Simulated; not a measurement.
CH2GaNO: molecular dynamics

- system: CH2GaNO, SMILES N#C[O][GaH2]
- method: UKS r2SCAN, rpa/6-31G*

The geometry comes from this level: PBE0-D4/def2-TZVP.

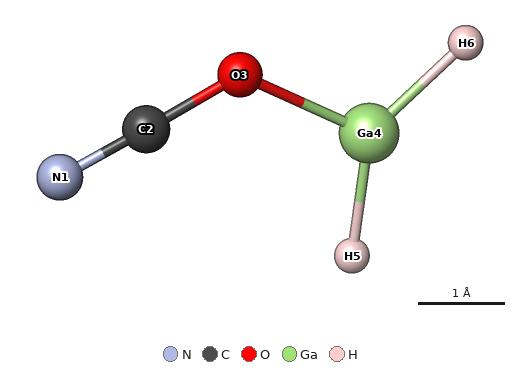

The starting structure (ball-and-stick view, seen at a tilt; atoms are numbered from 1 in the order of the input). Sticks mark near contacts. Bond lengths as drawn: C–N 1.16 Å, C–O 1.27 Å, Ga–H 1.55 Å and Ga–O 1.85 Å.

Input
```yaml
crystal:
  periodic: [false, false, false]
  atoms:
    - {symbol: N, position_ang: [1.613525, -2.038059, 0.199124]}
    - {symbol: C, position_ang: [0.882534, -1.194340, 0.505838]}
    - {symbol: O, position_ang: [0.082266, -0.275895, 0.867796]}
    - {symbol: Ga, position_ang: [-0.696644, 0.922925, -0.300423]}
    - {symbol: H, position_ang: [-0.278998, 0.701107, -1.773949]}
    - {symbol: H, position_ang: [-1.602703, 1.884272, 0.501614]}
basis:
  gaussian: {orbitals: "6-31G*"}
magnetization: {spin_polarized: true, initial_magnetization: 0}
hamiltonian: {xc: {name: r2SCAN}}
correlation: {method: rpa}
md: {timestep: 0.5 fs, n_steps: 50, ensemble: nvt_langevin, temperature: 300, initial_velocities: maxwell_boltzmann, friction: 0.01, seed: 2}
```

Hardware: 2 threads of Arm Neoverse V2, 23 GiB of memory available, shared host.

Run as:
```bash
dft run in.yaml --threads 2 --pin off --events-out ev --progress --plain --max-ram 4352MiB
```

The program's output
```
Error: forces are implemented only for Hartree–Fock and Kohn–Sham states of molecules, for MP2, coupled cluster and FCI on these and for active spaces without a correction or with SC-NEVPT2: ask for no forces
```

Outcome

| quantity | value |
| --- | --- |
| outcome | refused by the program |

The program refused the input: “forces are implemented only for Hartree–Fock and Kohn–Sham states of molecules, for MP2, coupled cluster and FCI on these and for active spaces without a correction or with SC-NEVPT2: ask for no forces”

The run behind this (6 atoms in its input) lasted 0.05 s of wall time on 2 threads of Arm Neoverse V2. The machine was shared with other jobs. The program was a development build.
